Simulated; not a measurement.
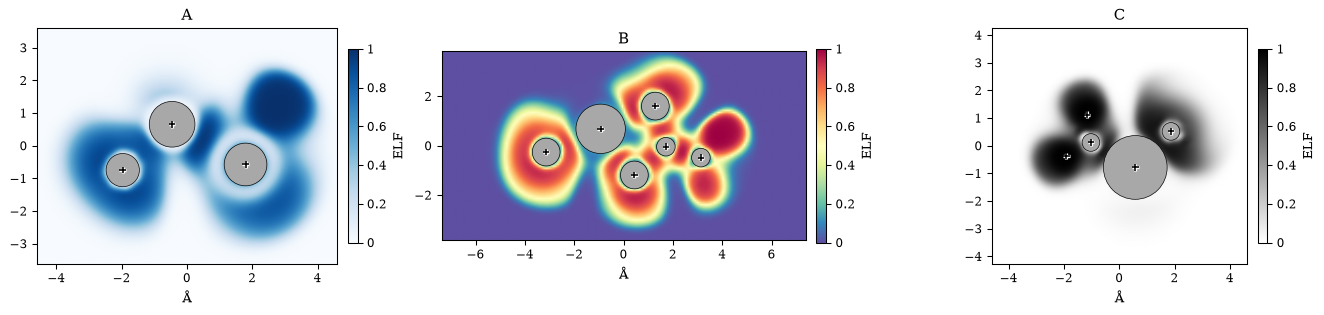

The electron localisation function of 3 systems, each on a plane through atoms (crosses mark nuclei in the plane; grey discs cover the cores).

Method: isolated molecule in a Gaussian basis; Kohn-Sham density functional theory, functional PBE0.

System 1: Cl₂H₄N₂Ti (SMILES [NH2][Ti]([NH2])([Cl])[Cl]), the plane of atoms N3, Ti5 and N4. Geometry: PBE0-D4/def2-SVP.

```json
{"atom": "Cl", "x (Å)": "-0.2004", "y (Å)": "-1.9275", "z (Å)": "-1.6226"}
{"atom": "Cl", "x (Å)": "2.1731", "y (Å)": "0.8676", "z (Å)": "-1.1868"}
{"atom": "N", "x (Å)": "-1.0866", "y (Å)": "1.1144", "z (Å)": "-0.6579"}
{"atom": "N", "x (Å)": "0.4221", "y (Å)": "-0.4693", "z (Å)": "1.2776"}
{"atom": "Ti", "x (Å)": "0.2957", "y (Å)": "-0.0819", "z (Å)": "-0.5169"}
{"atom": "H", "x (Å)": "-2.0452", "y (Å)": "0.8543", "z (Å)": "-0.8816"}
{"atom": "H", "x (Å)": "-0.9644", "y (Å)": "2.1248", "z (Å)": "-0.6866"}
{"atom": "H", "x (Å)": "-0.1528", "y (Å)": "-0.0963", "z (Å)": "2.0268"}
{"atom": "H", "x (Å)": "1.1182", "y (Å)": "-1.1185", "z (Å)": "1.6410"}
```

System 2: C₄H₆CrS₄ (SMILES CC1[S][Cr+]2([S]C(C)=[S]->2)<-[S]=1) (charge +1, quartet), the plane of atoms S7, C3 and S8. Geometry: B3LYP-D3(BJ)/def2-SVP; ⟨S²⟩ = 3.98, above the pure value of 3.75.

```xyz
15

C     2.7532   -1.1255   -3.2935
C     2.1073   -0.4147   -2.1579
C    -0.9371    0.0421    1.8370
C    -1.8627   -0.4407    2.8961
Cr    0.8308    0.8601   -0.0929
S     0.4007   -0.4155   -1.9798
S    -1.3636    1.3005    0.7761
S     0.5970   -0.6930    1.6115
S     3.0168    0.3853   -0.9646
H     2.8034   -2.2014   -3.0410
H     2.1537   -1.0342   -4.2119
H     3.7767   -0.7627   -3.4595
H    -2.3645   -1.3538    2.5242
H    -1.3115   -0.7211    3.8066
H    -2.6330    0.3086    3.1235
```

System 3: ClFH₃SbSi, the plane of atoms Cl1, Si4 and Sb3. Geometry: PBE0-D4/def2-SVP; core potentials replace the inner electrons of Sb.

```xyz
7

Cl    2.3683    4.1146    0.5568
F     1.4884    1.3143    1.1164
Sb   -0.9260    3.4790    2.2648
Si    0.8552    2.7123    0.5864
H     0.4164    2.4887   -0.8172
H    -1.3854    4.6993    1.1484
H    -2.0495    2.3797    1.5729
```

Question: Which map belongs to which system?

Answer: Panel A is system 3, ClFH₃SbSi: the plane holds Cl, Sb and Si. Si–Cl (2.06 Å): the ELF peaks at about 0.85 between the atoms; a shared but strongly polarised pair. Panel B is system 2, C₄H₆CrS₄: the plane holds C, Cr and S. C–C (1.49 Å): the ELF peaks at about 0.95 between the atoms; a covalent bond. Panel C is system 1, Cl₂H₄N₂Ti: the plane holds N, Ti and H. Ti–N (1.83 Å): the ELF peaks at about 0.85 in the valence shell of N, 0.6 Å from its nucleus, and is about 0.35 at the midpoint.

Time and hardware: 3 timed runs behind this (inputs of 7 to 15 atoms) took 4.5 to 21 s of wall time each, on 2 to 8 threads of Arm Neoverse V2 or Intel Xeon 6975P-C (Granite Rapids). Launch command of the longest: `dft run input.yaml --threads 8 --pin off --max-ram 27840MiB --events-out events.jsonl --progress --plain --runs-dir runs`. The hosts were shared, so the times are rough. The program was a development build.
